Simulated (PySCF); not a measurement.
# Geometry relaxation of CF$_{2}$Si

- system: CF$_{2}$Si
- method: RKS PBE-D4/def2-SVP, density fitting (PySCF 2.14.0)

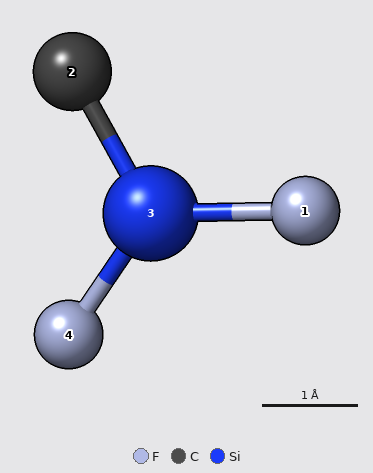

Fig. 1: The input geometry (ball-and-stick view, seen at a tilt; atoms are numbered from 1 in the order of the input).

Input file
```python
import json, numpy as np
from pyscf import gto, scf, dft, mp, cc
EV, BOHR = 27.211386245988, 0.529177210903
mol = gto.M(atom="""
F 0.688506 2.340223 -0.337447
C 0.297213 -0.459439 0.563587
Si -0.062007 0.817716 -0.544328
F -1.227015 0.430437 -1.574883
""", basis="def2-svp", charge=0, spin=0, max_memory=4335, verbose=0)
def mean_field(mol, dm=None):
    mf = dft.RKS(mol, xc="pbe").density_fit()
    mf.conv_tol = 1e-9; mf.grids.level = 4
    mf.kernel(dm0=dm)
    if not mf.converged: mf = mf.newton().run(mf.mo_coeff, mf.mo_occ)
    assert mf.converged
    return mf
def d4(mol):
    from pyscf.dispersion.dftd4 import DFTD4Dispersion
    real = gto.M(atom=[(mol.atom_pure_symbol(i), mol.atom_coord(i)) for i in range(4)], unit='B', charge=mol.charge, spin=None, basis='def2-svp', verbose=0)
    r = DFTD4Dispersion(real, xc="pbe", atm=True).get_dispersion(grad=True); return r["energy"], r["gradient"]
def energy_and_gradient(mol, dm=None):
    mf = mean_field(mol, dm); e, g = d4(mol)
    return mf, (mf.e_tot + e) * EV, (mf.nuc_grad_method().kernel()[:4] + g) * EV / BOHR
out = {}
# rational-function steps on a BFGS-updated Hessian; the first Hessian (eV/A^2) comes from GFN2-xTB
H = np.load("h0.npy"); x = mol.atom_coords(unit="A").ravel(); dm = old = None; trust = 0.2; steps = []
for it in range(90):
    mol.set_geom_(x.reshape(-1, 3), unit="A"); mf, e, g = energy_and_gradient(mol, dm); g = g.ravel(); dm = mf.make_rdm1()
    print(f"relax step {it + 1}: E = {e:.6f} eV, largest force component {abs(g).max():.4f} eV/A", flush=True); steps.append([e, x.reshape(-1, 3).tolist(), (-g).reshape(-1, 3).tolist()])
    if abs(g).max() < 0.03: out['converged'] = True; break
    if old is not None:
        s, z = x - old[0], g - old[1]
        if s @ z > 1e-8: H = H + np.outer(z, z) / (s @ z) - np.outer(H @ s, H @ s) / (s @ H @ s)
        trust = max(0.03, trust / 2) if e > old[2] + 1e-4 else min(0.35, trust * 1.3)
    w, V = np.linalg.eigh(H); w = np.maximum(abs(w), 0.08); f = V.T @ g; M = np.diag(np.append(w, 0.0)); M[-1, :-1] = M[:-1, -1] = f
    dx = V @ (-f / (w - np.linalg.eigvalsh(M)[0])); big = np.linalg.norm(dx.reshape(-1, 3), axis=1).max(); dx *= min(1, trust / big)
    old = (x, g, e); x = x + dx
out.update(energy=e, forces=steps[-1][2], positions=steps[-1][1], steps=steps)
out['s2'] = mf.spin_square()[0]; out['nelec'] = mol.nelec
print(f"Total energy {out['energy']:.6f} eV, <S^2> {out['s2']:.4f}")
json.dump(out, open("out.json", "w"), default=float)
```

Machine: 2 threads of Arm Neoverse V1, 23 GiB of memory available, shared host.

Run as:
```bash
OMP_NUM_THREADS=2 python run.py
```

What the program printed
```
relax step 1: E = -14326.184062 eV, largest force component 2.8939 eV/A
relax step 2: E = -14326.509600 eV, largest force component 1.5698 eV/A
relax step 3: E = -14326.468577 eV, largest force component 2.3865 eV/A
relax step 4: E = -14326.561429 eV, largest force component 1.2579 eV/A
relax step 5: E = -14326.580114 eV, largest force component 0.4693 eV/A
relax step 6: E = -14325.279263 eV, largest force component 0.6957 eV/A
relax step 7: E = -14326.548460 eV, largest force component 0.4560 eV/A
relax step 8: E = -14326.557537 eV, largest force component 0.4924 eV/A
relax step 9: E = -14326.583319 eV, largest force component 0.4248 eV/A
relax step 10: E = -14326.589329 eV, largest force component 0.5089 eV/A
relax step 11: E = -14326.589465 eV, largest force component 0.3365 eV/A
relax step 12: E = -14326.591207 eV, largest force component 0.1889 eV/A
relax step 13: E = -14326.592678 eV, largest force component 0.1171 eV/A
relax step 14: E = -14326.592891 eV, largest force component 0.0376 eV/A
relax step 15: E = -14326.592913 eV, largest force component 0.0170 eV/A
```

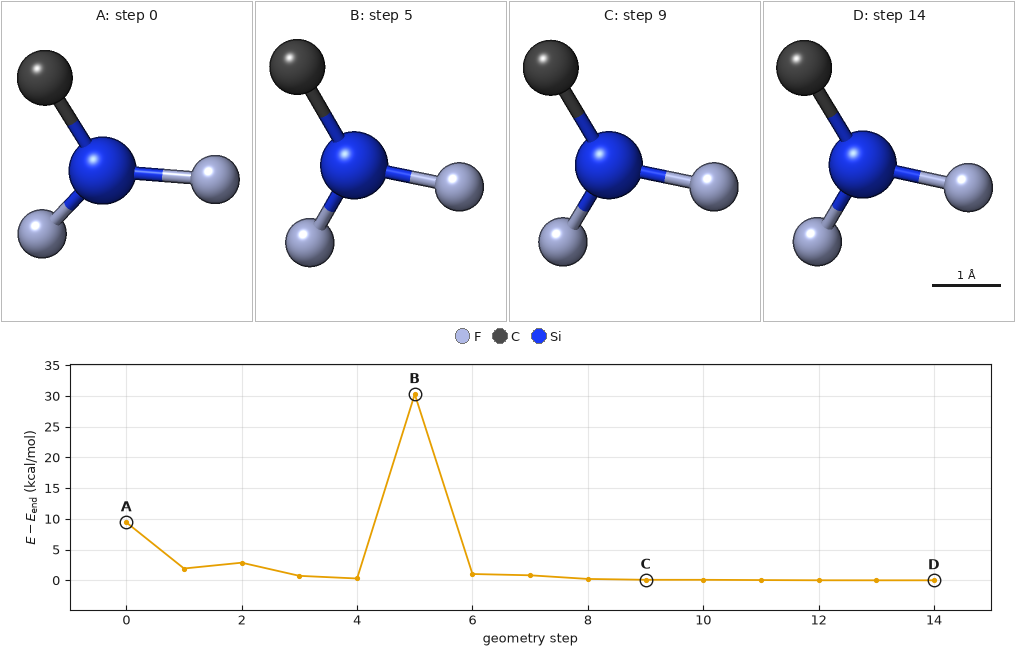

Fig. 2: Frames of the relaxation (ball-and-stick view, seen at a tilt) above the curves, on which the letters mark them (the first geometry is step 0 here and step 1 in the log).

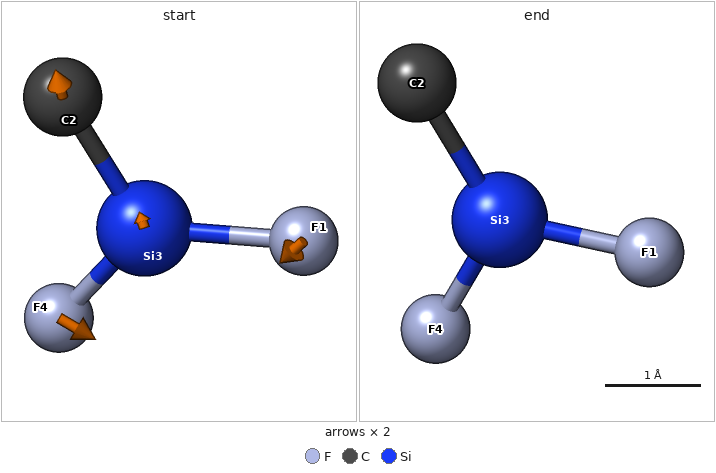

Fig. 3: Before (left) and after (right) the relaxation, at one scale (ball-and-stick view, seen at a tilt). The orange arrows give the displacements, magnified 2 times. After 14 geometry steps the energy has fallen by 9.43 kcal/mol. The largest force component goes from 2.9 to 0.017 eV/Å. The atom that moves furthest after the best rigid fit is F4 (0.23 Å). By element the largest moves are F 0.23 Å, C 0.18 Å, Si 0.09 Å. Among the contacts that change: C2–Si3 1.728 → 1.818 Å, F1–Si3 1.710 → 1.626 Å, Si3–F4 1.603 → 1.626 Å. Among the angles that change: F1–Si3–F4 127.7° → 109.3°, C2–Si3–F4 112.6° → 125.2°, F1–Si3–C2 119.3° → 125.5°. (Atoms are counted from 1 in the order of the input.)

```
Total energy -14326.592913 eV, <S^2> 0.0000
```

Trajectory as extended XYZ (Å, eV, eV/Å), 15 frames, from step=1 to step=15
```
4
Properties=species:S:1:pos:R:3:forces:R:3 step=1 energy=-14326.18406
F     0.6885    2.3402   -0.3374   -1.2241  -1.6568  -0.7410
C     0.2972   -0.4594    0.5636    0.5665  -1.6755   1.4586
Si   -0.0620    0.8177   -0.5443    1.2569   2.8939   0.1600
F    -1.2270    0.4304   -1.5749   -0.5974   0.4387  -0.8790
4
Properties=species:S:1:pos:R:3:forces:R:3 step=2 energy=-14326.50960
F     0.5523    2.2626   -0.4616    0.5941   1.5698  -0.0789
C     0.3418   -0.5297    0.6375    0.3401  -1.0505   0.8710
Si   -0.0230    0.7923   -0.4661   -1.0360  -0.6249  -0.8019
F    -1.1732    0.6039   -1.6037    0.1054   0.1067   0.0115
4
Properties=species:S:1:pos:R:3:forces:R:3 step=3 energy=-14326.46858
F     0.4271    2.3330   -0.6664   -0.3055  -1.9035   0.5337
C     0.5383   -0.4692    0.7965    0.0497  -0.0886   0.0813
Si   -0.0578    0.7160   -0.4414    0.4327   2.3865  -0.5904
F    -1.2007    0.5519   -1.5793   -0.1730  -0.3924  -0.0192
4
Properties=species:S:1:pos:R:3:forces:R:3 step=4 energy=-14326.56143
F     0.4787    2.2936   -0.5539   -0.2432  -1.0206   0.1762
C     0.5291   -0.4881    0.7433    0.0057  -0.0572   0.0218
Si   -0.0757    0.7288   -0.4617    0.1758   1.2579  -0.3294
F    -1.2203    0.5994   -1.6140    0.0643  -0.1810   0.1358
4
Properties=species:S:1:pos:R:3:forces:R:3 step=5 energy=-14326.58011
F     0.4585    2.3460   -0.6017   -0.1484  -0.3308  -0.0188
C     0.5072   -0.4728    0.7029    0.1165  -0.1518   0.1839
Si   -0.0444    0.7963   -0.4557    0.3594   0.4693   0.1948
F    -1.2044    0.4583   -1.5224   -0.3311   0.0103  -0.3597
4
Properties=species:S:1:pos:R:3:forces:R:3 step=6 energy=-14325.27926
F     0.4035    2.2996   -0.5631   -0.4002   0.5847  -0.6298
C     0.6359   -0.4522    0.7097    0.2548  -0.5494   0.4586
Si   -0.0853    0.7622   -0.4654    0.4241  -0.6634   0.6957
F    -1.2568    0.4899   -1.5450   -0.2822   0.6280  -0.5266
4
Properties=species:S:1:pos:R:3:forces:R:3 step=7 energy=-14326.54846
F     0.3318    2.3082   -0.5341    0.1994  -0.1282   0.2457
C     0.7048   -0.5282    0.6703   -0.3139   0.4560  -0.4188
Si   -0.0778    0.7321   -0.4419    0.2177   0.0267   0.1501
F    -1.2548    0.5940   -1.5535   -0.0981  -0.3561   0.0231
4
Properties=species:S:1:pos:R:3:forces:R:3 step=8 energy=-14326.55754
F     0.3839    2.3105   -0.5401    0.2008  -0.2021   0.2841
C     0.5668   -0.5480    0.7011   -0.0145   0.0400  -0.0323
Si   -0.0500    0.7404   -0.4301   -0.2966   0.4924  -0.4897
F    -1.1907    0.6011   -1.5927    0.1133  -0.3340   0.2418
4
Properties=species:S:1:pos:R:3:forces:R:3 step=9 energy=-14326.58332
F     0.3436    2.3690   -0.5339   -0.0315  -0.4248   0.0975
C     0.6049   -0.5399    0.6563   -0.0210   0.1410  -0.0689
Si   -0.0360    0.7782   -0.4303   -0.0806   0.2876  -0.1688
F    -1.1938    0.4692   -1.5388    0.1312  -0.0060   0.1377
4
Properties=species:S:1:pos:R:3:forces:R:3 step=10 energy=-14326.58933
F     0.4979    2.2549   -0.6585    0.0880   0.3412  -0.0894
C     0.5688   -0.4398    0.7586   -0.0663   0.1159  -0.1258
Si   -0.0708    0.7563   -0.4631   -0.0411  -0.5089   0.2237
F    -1.2914    0.4733   -1.4993    0.0184   0.0509  -0.0068
4
Properties=species:S:1:pos:R:3:forces:R:3 step=11 energy=-14326.58946
F     0.5734    2.2287   -0.7266   -0.1875  -0.3365   0.0277
C     0.5429   -0.4428    0.7770   -0.0269   0.0513  -0.0525
Si   -0.0737    0.7498   -0.4530    0.0854   0.2124  -0.0472
F    -1.3466    0.5000   -1.4400    0.1285   0.0668   0.0751
4
Properties=species:S:1:pos:R:3:forces:R:3 step=12 energy=-14326.59121
F     0.4745    2.2608   -0.6296    0.0211  -0.0662   0.0555
C     0.5313   -0.4813    0.7659    0.0278  -0.0420   0.0513
Si   -0.0684    0.7387   -0.4359    0.0937   0.1889  -0.0031
F    -1.2504    0.4824   -1.5138   -0.1453  -0.0800  -0.1049
4
Properties=species:S:1:pos:R:3:forces:R:3 step=13 energy=-14326.59268
F     0.4766    2.2583   -0.6301    0.0426   0.1090  -0.0106
C     0.5412   -0.4750    0.7531    0.0002   0.0075  -0.0026
Si   -0.0758    0.7446   -0.4451   -0.0445  -0.1171   0.0112
F    -1.2783    0.4788   -1.5063   -0.0010   0.0004   0.0020
4
Properties=species:S:1:pos:R:3:forces:R:3 step=14 energy=-14326.59289
F     0.4735    2.2535   -0.6390    0.0069   0.0154  -0.0034
C     0.5329   -0.4646    0.7680   -0.0101   0.0204  -0.0214
Si   -0.0852    0.7397   -0.4468    0.0170  -0.0320   0.0376
F    -1.2861    0.4718   -1.5081   -0.0164  -0.0042  -0.0129
4
Properties=species:S:1:pos:R:3:forces:R:3 step=15 energy=-14326.59291
F     0.4712    2.2497   -0.6428   -0.0059  -0.0170   0.0006
C     0.5236   -0.4710    0.7628    0.0000   0.0031  -0.0019
Si   -0.0941    0.7379   -0.4457    0.0014   0.0111  -0.0021
F    -1.3034    0.4744   -1.4997    0.0023   0.0019   0.0035
```

Key numbers

```csv
quantity,value
outcome,converged
total energy,−14326.5929 eV
largest force (length of the vector) at the end,0.018 eV/Å
wall time,3.9 min (CPU time 7.3 min)
peak memory,0.6 GiB
```
